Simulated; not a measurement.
# GeBr₂ and GeI₂ side by side

GeBr₂ and GeI₂ in single layers of one structure, both computed with PBE and spin–orbit coupling. They differ in one element alone, Br and I, which stand in one column of the periodic table. Each panel has its zero at its own valence-band top.

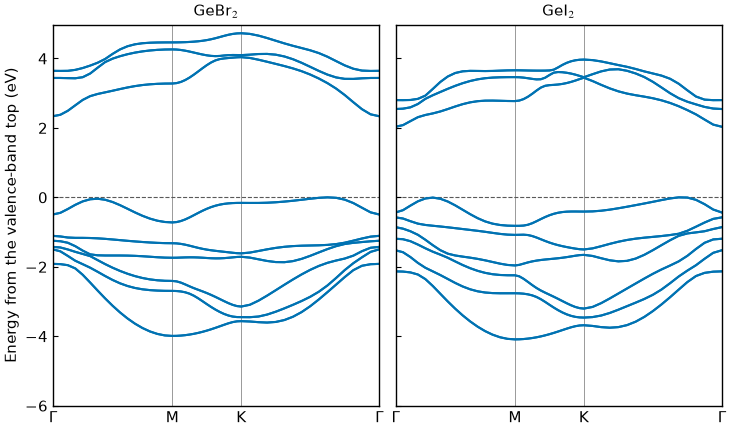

| compound | a (Å) | gap on the path (eV) | kind | valence top | conduction bottom |
| --- | --- | --- | --- | --- | --- |
| GeBr₂ | 4.00 | 2.34 | indirect | between Γ and K (about 38 % of the way from Γ) | Γ |
| GeI₂ | 4.21 | 2.03 | indirect | between Γ and K (about 31 % of the way from Γ) | Γ |

From GeBr₂ to GeI₂ the gap falls, from 2.34 to 2.03 eV. Both gaps are indirect on this path. Spin–orbit coupling is included.

Wall times of the underlying runs (SCF and bands, PBE, spin-orbit, 3 atoms, k-mesh 12×12×1, cutoff 420 eV), on shared hosts:

| formula | hardware | wall time |
| --- | --- | --- |
| GeBr2 | 4 threads of AMD EPYC 9R14 (Zen 4) | 17 s |
| GeI2 | 4 threads of Arm Neoverse V2 | 54 s |
